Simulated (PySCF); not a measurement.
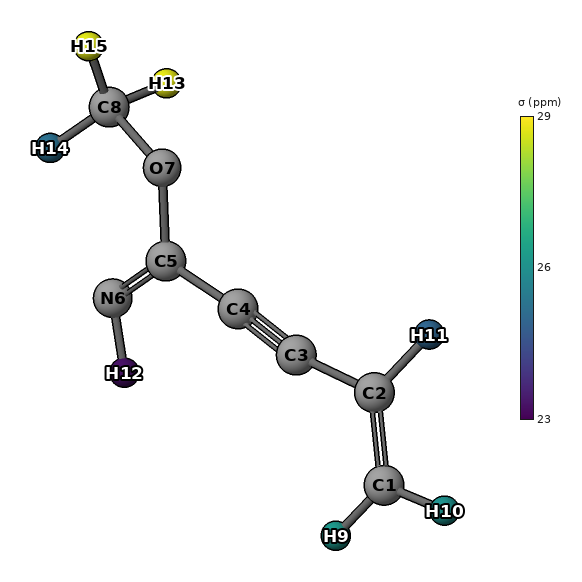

Atoms are coloured by their isotropic NMR shieldings (H only, the others grey). Geometry: a frame of a GFN2-xTB molecular-dynamics simulation, not a minimum. Properties computed with GIAO PBE0/pcSseg-1 NMR shielding, non-relativistic, gas phase (PySCF 2.14.0).

Question: Which H atom is the most shielded (lowest chemical shift)?

Answer: H13 (28.73 ppm).

Question: Which H atom is the least shielded (highest chemical shift)?

Answer: H12 (23.29 ppm).

Question: How wide is the range of H shifts?

Answer: 5.44 ppm.

Give the isotropic NMR shieldings of the H atoms atom by atom.

| atom | σ (ppm) |
| --- | --- |
| H9 | 26.16 |
| H10 | 26.01 |
| H11 | 24.96 |
| H12 | 23.29 |
| H13 | 28.73 |
| H14 | 25.21 |
| H15 | 28.67 |

Cost: the PBE0/pcSseg-1 NMR shielding run behind this (15 atoms in its input) took 57 s of wall time on one thread (processor not recorded).
